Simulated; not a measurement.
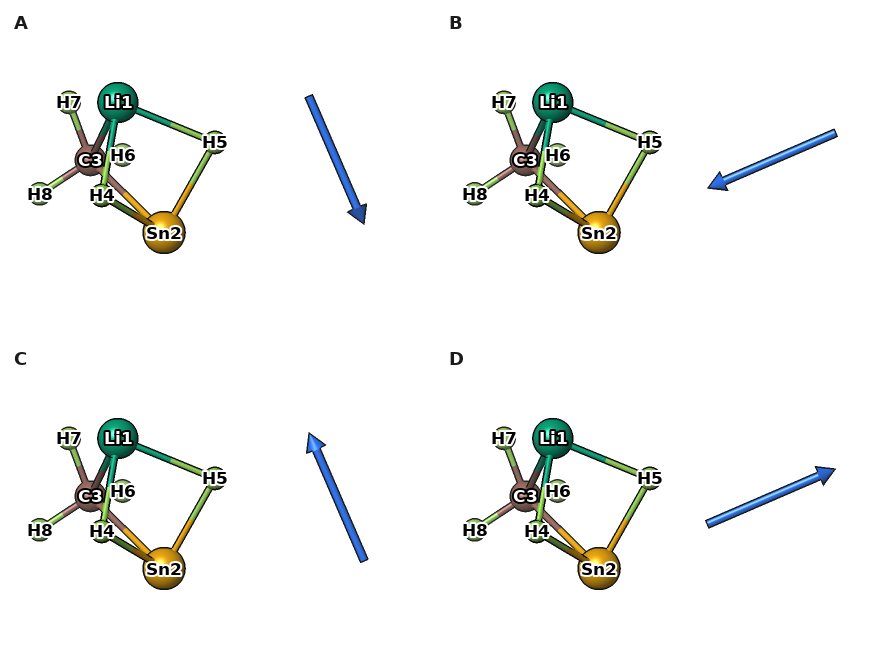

The same molecule four times, each with an arrow. The geometry was computed by an optimisation with PBE0-D4/def2-TZVP. No frequency run is at hand to confirm it as a minimum. Method: RKS PBE0-D4/def2-TZVP, core potentials on Sn.

> Which arrow points along the dipole moment, from the negative to the positive end?

C. The dipole moment is 4.19 D; it points from the side of Sn2 to the side of H7 (the outermost atoms at the two ends).

Cost: the PBE0-D4/def2-TZVP run behind this (8 atoms in its input) took 15 s of wall time on 2 threads of Arm Neoverse V1. The host was shared, and the program was a development build.
